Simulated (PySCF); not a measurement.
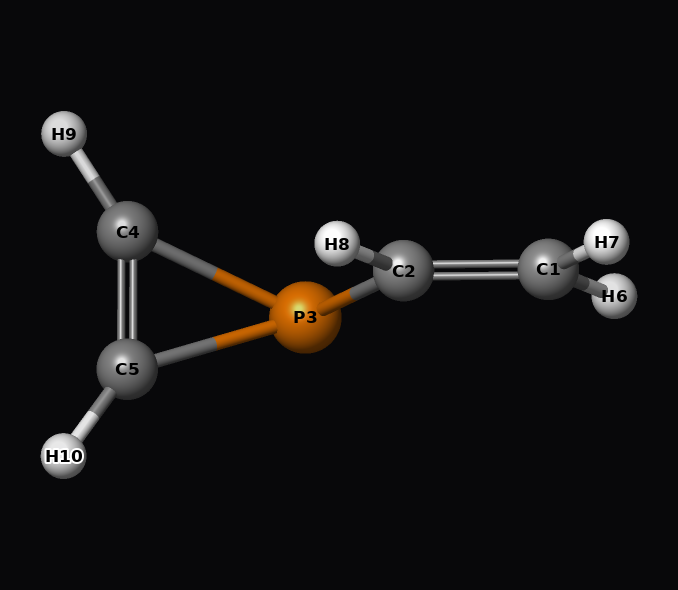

The geometry was computed by an optimisation with GFN2-xTB. No frequency run is at hand to confirm it as a minimum. Properties computed with B3LYP/pcJ-1 indirect spin-spin coupling, non-relativistic, gas phase (PySCF 2.14.0). Isotopes: 13C, 1H, 31P.

Give the spin–spin coupling constants of these pairs, with the number of bonds between them: C2/P3, P3/C5, P3/C4, C1/P3, P3/H10, P3/H9, P3/H8, P3/H7, P3/H6.

```
   pair  bonds apart  J (Hz)
 C2, P3            1   −72.1
 P3, C5            1   −57.4
 P3, C4            1   −57.4
 C1, P3            2    38.6
P3, H10            2    22.5
 P3, H9            2    22.5
 P3, H8            2     4.4
 P3, H7            3    34.1
 P3, H6            3    18.2
```

The geometry is semi-empirical. Around P such bond lengths and angles can be off by a tenth of an ångström or more and by several degrees, and values that hang on the shape move with them.

Cost: the B3LYP/pcJ-1 indirect spin-spin coupling run behind this (10 atoms in its input) needed 39 s (wall time) on one thread (processor not recorded).
